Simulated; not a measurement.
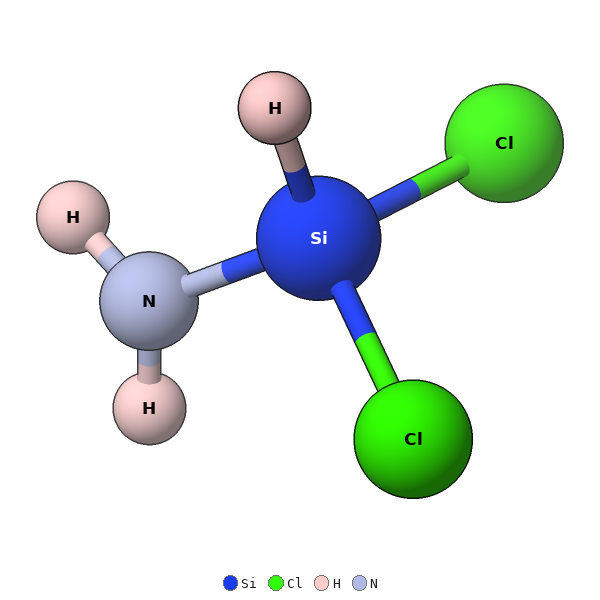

Computed geometry: PBE0-D4/def2-TZVP optimisation. Properties computed with RKS PBE0-D4/def2-TZVP.

Q: Estimate the dispersion correction.

A: −15.7 kJ/mol.

Q: Give the dipole moment at this level.

A: 2.34 D.

Run time: the PBE0-D4/def2-TZVP run behind this (7 atoms in its input) took 29 s on 4 threads of Arm Neoverse V1. The host was shared with other jobs. The program was a development build.
